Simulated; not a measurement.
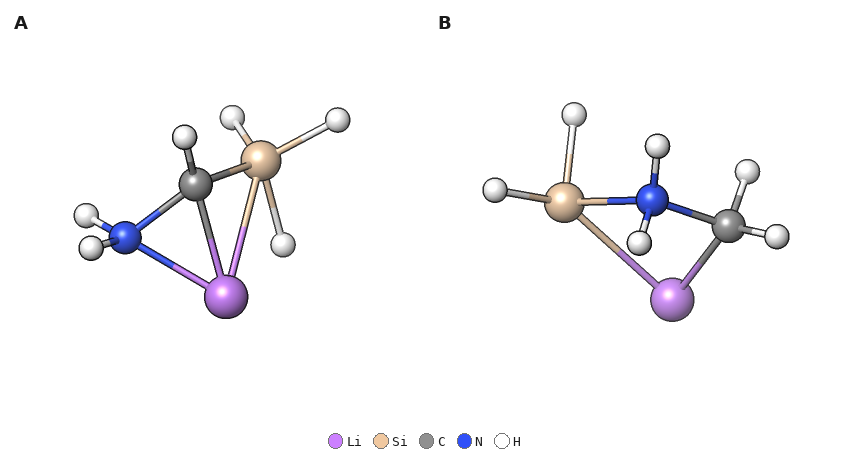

2 stationary structures of one formula. Geometries: PBE0-D4/def2-TZVP. Electronic energies: RHF-CCSD(T) (frozen core)/def2-TZVPP, without zero-point energy. No frequency run is at hand to confirm each as a minimum. Each is one conformer, not always the lowest.

### Which structure is the most stable?

A is lowest; B lies 51.0 kJ/mol above it.

Give E(B) − E(A) in kJ/mol at these levels too: PBE0-D4/def2-TZVPP; PBE-D4/def2-TZVPP; PBE0-D4/def2-TZVP; B3LYP-D4/def2-TZVPP; RHF-CCSD(T) (frozen core)/def2-TZVPP; ωB97M-V/def2-TZVPP; r2SCAN-D4/def2-TZVPP.

```
                               level  E(B) − E(A) (kJ/mol)
                  PBE0-D4/def2-TZVPP                 +56.7
                   PBE-D4/def2-TZVPP                 +55.7
                   PBE0-D4/def2-TZVP                 +56.4
                 B3LYP-D4/def2-TZVPP                 +57.1
RHF-CCSD(T) (frozen core)/def2-TZVPP                 +51.0
                  ωB97M-V/def2-TZVPP                 +53.9
                r2SCAN-D4/def2-TZVPP                 +63.7
```

Timing: 14 timed runs behind this (inputs of 10 atoms) took 4.5 to 85 s of wall time each (median 7.8 s), on 2 threads of Intel Xeon Platinum 8175M. For example: PBE-D4/def2-TZVPP (2 runs), 4.5 to 4.7 s each; CCSD(T)/def2-TZVPP (2 runs), 82 to 85 s each. This isn't a like-for-like benchmark. The hosts were shared, and the program was a development build.
